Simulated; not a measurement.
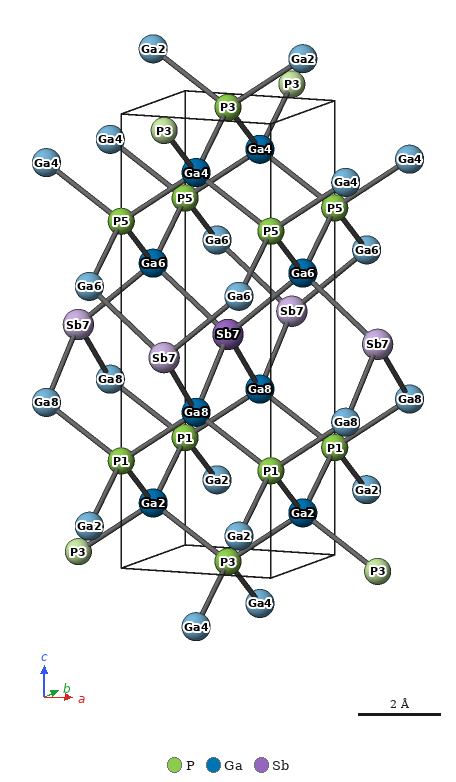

**Figure 1.** The structure (ball-and-stick view of the cell of the calculation, seen slightly off an axis; neighbours outside the cell are drawn fainter; atoms are numbered from 1 in the order of the input). An atom can appear more than once, as a periodic image.

# Band-structure calculation of Ga$_{4}$SbP$_{3}$ (part 1 of 2)

Ga$_{4}$SbP$_{3}$ (P-4m2, 8 atoms in the cell), computed with DFT, PBE with spin-orbit coupling, plane waves, PAW.

The structure was built on a prototype by a generator; it need not be a known phase. The geometry comes from this level: r2SCAN. Figures and captions count atoms from 1; the log counts them from 0 in places.

## Log
```
scf.n_extra_bands = 12 over 82 filled bands (N_el = 82.0): the run solves 94 bands
Engine: dft, x86_64-unknown-linux-gnu
Pseudopotentials: kind: paw_fr
Pseudopotential: P, paw_fr, valence charge 5, recommended cutoff 420 eV (normal), P.paw#standard-fr
Pseudopotential: Ga, paw_fr, valence charge 13, recommended cutoff 420 eV (normal), Ga.paw#standard-fr
Pseudopotential: Sb, paw_fr, valence charge 15, recommended cutoff 420 eV (normal), Sb.paw#standard-fr
Functional definition: PBE
  parameter kappa = 0.804
  parameter beta = 0.06672455060314922
  exchange = pbe_x(kappa = kappa, mu = beta*pi^2/3)
  correlation = pbe_c(beta = beta)
non-collinear run that drives no moment, with spin-orbit: no starting moment large enough to seed its density (crystal.atoms[].spin), no starting occupations that ask for one, no magnetisation constraint and no magnetic field, so the semilocal B_xc is pinned to zero
Crystal: 8 atoms, lattice volume = 177.603 Å³
Basis set: ecut = 420 eV, 3453 PW (Γ), exchange–correlation on 54×54×160 points (8 copies of the dense FFT grid, shifted against one another)
Bands: 94, of which v1, the nominal top of the filled ones, is band 82 counted from 1 (81 counted from 0)
Symmetry: 8 space group operations + 8 with time reversal
Magnetic group: BNS 115.284 (UNI 944), of the structure as read, at distance tolerance 5.6e-5 Å
k-points: 20 of 72
Projection manifold: j_resolved (fully-relativistic pseudo-atomic orbitals)
Non-local potential: P, projectors of the file, l = 0: 2, l = 1: 4, l = 2: 4
Non-local potential: Ga, projectors of the file, l = 0: 2, l = 1: 4, l = 2: 6, l = 3: 2
Non-local potential: Sb, projectors of the file, l = 0: 2, l = 1: 4, l = 2: 4, l = 3: 4
PAW form: soft (Blöchl's): semilocal exchange-correlation on the pseudo side does not see the compensation charge
PAW one-centre angular grid: P, 110 points (default); XC on 64 Gauss nodes
PAW one-centre angular grid: Ga, 590 points (default); XC on 64 Gauss nodes
PAW one-centre angular grid: Sb, 590 points (default); XC on 96 Gauss nodes
Initial density: superposition of atomic densities (chi_scale 0.1, normalization cell, long waves kept (reshape's long-wave potential 0.02 eV rms))
Initial wavefunctions: pseudopotential atomic-orbital guess
Functional: x = pbe(κ = 0.804, μ = 0.2195149727645171), c = pbe(β = 0.06672455060314922)
SCF iter   1: F=—  HF=-23889.255413 eV  |F-HF|=—  |Δ(HF+E_count)|=         —  Δρ=3.83e-2  dr2=2.31e0  dr2_m=0.00e0 (ungated)  ethr=3.10e-3  |M|=0.00e0 ∫|m|=0.00e0 μB  |m|>n=0.0e0 m-floor=0.0e0 τ_xc=0.0e0  β_m=0.30  ⟨swp⟩=7.0  Hψ=9085  notcnv=0
preconditioner: auto → Resta (q_TF=auto, 2.399 Å⁻¹)  ε∞=4.2  [insulator: Δε(μ)=0.531 eV  Ē_g=13.198 eV  σ=0.020 eV  W_gap=1.00  n_scr=48 (ndim 8)  ℏωp=23.6 eV  f_vac=0.000  D(μ)=0.00/eV (n_scr^D=0)  ε∞_Penn≈4.2]
spin=Noncollinear: Resta preconditioning applied to the charge; magnetization (m_x, m_y, m_z) channels mix plain (no charge-response kernel on spin).
SCF iter   2: F=—  HF=-23888.979459 eV  |F-HF|=—  |Δ(HF+E_count)|=   2.76e-1  Δρ=2.82e-2  dr2=1.21e0  dr2_m=0.00e0 (ungated)  ethr=2.82e-3  |M|=0.00e0 ∫|m|=0.00e0 μB  |m|>n=0.0e0 m-floor=0.0e0 τ_xc=0.0e0  β_m=0.65  ⟨swp⟩=1.0  Hψ=2200  notcnv=0  defer=13
SCF iter   3: F=—  HF=-23888.766132 eV  |F-HF|=—  |Δ(HF+E_count)|=   2.13e-1  Δρ=3.91e-3  dr2=3.45e-2  dr2_m=0.00e0 (ungated)  ethr=1.48e-3  |M|=0.00e0 ∫|m|=0.00e0 μB  |m|>n=0.0e0 m-floor=0.0e0 τ_xc=0.0e0  β_m=0.71  ⟨swp⟩=2.0  Hψ=2505  notcnv=0  defer=95
SCF iter   4: F=—  HF=-23888.772651 eV  |F-HF|=—  |Δ(HF+E_count)|=   6.52e-3  Δρ=1.67e-3  dr2=6.58e-3  dr2_m=0.00e0 (ungated)  ethr=4.21e-5  |M|=0.00e0 ∫|m|=0.00e0 μB  |m|>n=0.0e0 m-floor=0.0e0 τ_xc=0.0e0  β_m=0.65  ⟨swp⟩=3.0  Hψ=3548  notcnv=0  defer=102
SCF iter   5: F=—  HF=-23888.772818 eV  |F-HF|=—  |Δ(HF+E_count)|=   1.67e-4  Δρ=9.04e-4  dr2=1.30e-3  dr2_m=0.00e0 (ungated)  ethr=8.03e-6  |M|=0.00e0 ∫|m|=0.00e0 μB  |m|>n=0.0e0 m-floor=0.0e0 τ_xc=0.0e0  β_m=0.83  ⟨swp⟩=2.0  Hψ=3356  notcnv=0  defer=102
SCF iter   6: F=—  HF=-23888.774550 eV  |F-HF|=—  |Δ(HF+E_count)|=   1.73e-3  Δρ=2.08e-4  dr2=1.40e-4  dr2_m=0.00e0 (ungated)  ethr=1.59e-6  |M|=0.00e0 ∫|m|=0.00e0 μB  |m|>n=0.0e0 m-floor=0.0e0 τ_xc=0.0e0  β_m=0.85  ⟨swp⟩=2.0  Hψ=3356  notcnv=0  defer=102
SCF iter   7: F=—  HF=-23888.774690 eV  |F-HF|=—  |Δ(HF+E_count)|=   1.40e-4  Δρ=4.66e-5  dr2=5.99e-6  dr2_m=0.00e0 (ungated)  ethr=1.71e-7  |M|=0.00e0 ∫|m|=0.00e0 μB  |m|>n=0.0e0 m-floor=0.0e0 τ_xc=0.0e0  β_m=0.87  ⟨swp⟩=2.2  Hψ=2436  notcnv=0  defer=102
SCF iter   8: F=—  HF=-23888.774727 eV  |F-HF|=—  |Δ(HF+E_count)|=   3.69e-5  Δρ=1.64e-5  dr2=4.76e-7  dr2_m=0.00e0 (ungated)  ethr=7.30e-9  |M|=0.00e0 ∫|m|=0.00e0 μB  |m|>n=0.0e0 m-floor=0.0e0 τ_xc=0.0e0  β_m=0.88  ⟨swp⟩=2.6  Hψ=3235  notcnv=0  defer=102
SCF iter   9: F=—  HF=-23888.774728 eV  |F-HF|=—  |Δ(HF+E_count)|=   1.08e-6  Δρ=1.07e-5  dr2=1.41e-7  dr2_m=0.00e0 (ungated)  ethr=1.22e-10  |M|=0.00e0 ∫|m|=0.00e0 μB  |m|>n=0.0e0 m-floor=0.0e0 τ_xc=0.0e0  β_m=0.72  ⟨swp⟩=18.2  Hψ=18308  notcnv=0
SCF iter  10: F=-23888.774728 eV  HF=-23888.774728 eV  |F-HF|=2.58e-8  |Δ(HF+E_count)|=   3.07e-9  Δρ=2.19e-6  dr2=1.13e-8  dr2_m=0.00e0 (ungated)  ethr=1.22e-10  |M|=0.00e0 ∫|m|=0.00e0 μB  |m|>n=0.0e0 m-floor=0.0e0 τ_xc=0.0e0  ⟨swp⟩=9.1  Hψ=13774  notcnv=0
SCF 1 converged in 10 iterations: F = -23888.774728 eV  dr2 = 1.13e-8
  greatest PAW one-centre occupation: 0.995 electrons in one spin orbital (limit 2), on the Sb atom at site 6 (counted from 0), in its partial waves of l = 2
```

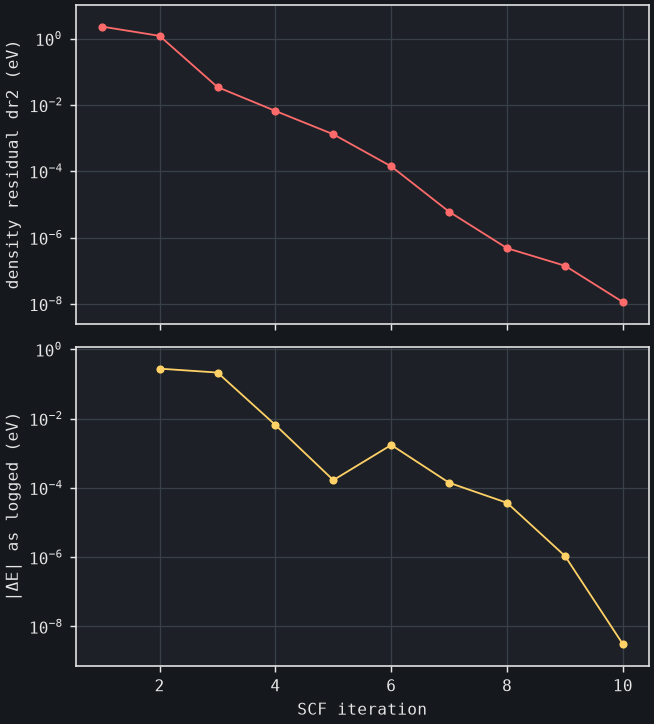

**Figure 2.** Convergence of the self-consistent field: density residual dr2 and size of the energy change against the SCF iteration. The residual falls at every step.

```
NSCF: frozen V_eff on 6 k-points
SCF converged after 10 iterations
Magnetization: |M| = 0.0000 μB,  M = (+0.0000, +0.0000, +0.0000) μB
Absolute magnetization: 0.0000 μB (∫|m|)
  site 0: m = (+0.0000, +0.0000, +0.0000) μB, |m| = 0.0000 μB  (R = 0.99 Å)
  site 1: m = (+0.0000, +0.0000, +0.0000) μB, |m| = 0.0000 μB  (R = 0.99 Å)
  site 2: m = (+0.0000, +0.0000, +0.0000) μB, |m| = 0.0000 μB  (R = 0.99 Å)
  site 3: m = (+0.0000, +0.0000, +0.0000) μB, |m| = 0.0000 μB  (R = 0.99 Å)
  site 4: m = (+0.0000, +0.0000, +0.0000) μB, |m| = 0.0000 μB  (R = 0.99 Å)
  site 5: m = (+0.0000, +0.0000, +0.0000) μB, |m| = 0.0000 μB  (R = 0.99 Å)
  site 6: m = (+0.0000, +0.0000, +0.0000) μB, |m| = 0.0000 μB  (R = 1.06 Å)
  site 7: m = (+0.0000, +0.0000, +0.0000) μB, |m| = 0.0000 μB  (R = 0.99 Å)
Free energy (F): -23888.774728 eV
Harris-Foulkes:  -23888.774728 eV  (|F-HF|=2.58e-8)
Internal energy: -23888.774728 eV  (E = F + TS)
E sigma→0 (E₀):  -23888.774728 eV
Entropy (-TS):   -0.000000 eV (-0.000 meV/atom)
Fermi energy:    8.057997 eV
--- Per-component energies (eV) ---
  E_band       = -427.352089
  E_kinetic    = 881.642406
  E_local      = -10685.098780  (includes V_loc(G=0)·N_el)
  E_nonlocal   = 2164.898227
  E_hartree    = 4943.950400
  E_xc         = -599.403014
  E_vxc        = -510.662295  (∫ρ·V_xc dr)
  E_paw        = -14244.350350  (= ΣΔE_a)
  E_vpaw       = -2166.029520  (= ΣTr[D̂ρ^β])
  E_aug_tail   = -0.000427  (compensation charges beyond the density's cutoff)
  E_ewald      = -6350.413190
  E_smearing   = -0.000000  (= −TS)
  E_closure    = -0.000000  (closes the sum)
  Σ components = -23888.774728   (vs F -23888.774728, Δ=0.00e0)
--- Forces (eV/Å), atoms counted from 1 ---
  atom   1  P      0.00000000     0.00000000     0.00155482
  atom   2  Ga     0.00000000     0.00000000    -0.00341191
  atom   3  P      0.00000000     0.00000000     0.00000000
  atom   4  Ga     0.00000000     0.00000000     0.00341191
  atom   5  P      0.00000000     0.00000000    -0.00155482
  atom   6  Ga    -0.00000000     0.00000000     0.05512092
  atom   7  Sb     0.00000000     0.00000000     0.00000000
  atom   8  Ga     0.00000000     0.00000000    -0.05512092
  max |Σ_I F_I| component: 9.19e-27 eV/Å
--- Stress (GPa, compression-positive) ---
        2.262468       0.000000      -0.000000
        0.000000       2.262468       0.000000
       -0.000000       0.000000       2.286538
  P = ⅓ Tr σ = 2.2705 GPa (22.705 kbar)
--- Band table (eV; the first three rows and the last of 20) ---
  k-point 0: bands = ["-21.4757", "-21.4757", "-21.4622", "-21.4622", "-20.2438", "-20.2438", "-20.2363", "-20.2363", "-20.2174", "-20.2174", "-7.6742", "-7.6742", "-7.6545", "-7.6545", "-7.6497", "-7.6497", "-7.6371", "-7.6371", "-7.5582", "-7.5582", "-7.5522", "-7.5522", "-7.5326", "-7.5326", "-7.5244", "-7.5244", "-7.2354", "-7.2354", "-7.2293", "-7.2293", "-7.1762", "-7.1762", "-7.1756", "-7.1756", "-7.1661", "-7.1661", "-7.1538", "-7.1538", "-7.1171", "-7.1171", "-7.1154", "-7.1154", "-7.0641", "-7.0641", "-7.0617", "-7.0617", "-7.0600", "-7.0600", "-7.0556", "-7.0556", "-4.9867", "-4.9867", "-4.1201", "-4.1201", "-3.6545", "-3.6545", "-2.0089", "-2.0089", "0.6013", "0.6013", "3.4810", "3.4810", "3.6093", "3.6093", "4.4469", "4.4469", "4.4564", "4.4564", "5.2674", "5.2674", "5.2756", "5.2756", "5.9031", "5.9031", "5.9853", "5.9853", "7.2104", "7.2104", "7.5584", "7.5584", "7.7866", "7.7866", "8.3319", "8.3319", "8.6333", "8.6333", "8.7939", "8.7939", "9.2885", "9.2885", "9.5445", "9.5445", "10.3981", "10.3981"]
```

The run behind this (8 atoms in its input) took 17 s (wall time) on 4 threads of AMD EPYC 9R45 (Zen 5), with a peak memory of 2 GiB. The command was `dft run input.yaml --threads 4 --pin off --max-ram 6451MiB --backend cpu --events-out ev --progress --plain --runs-dir out`. The host was shared, so the time is rough. The program was a development build.
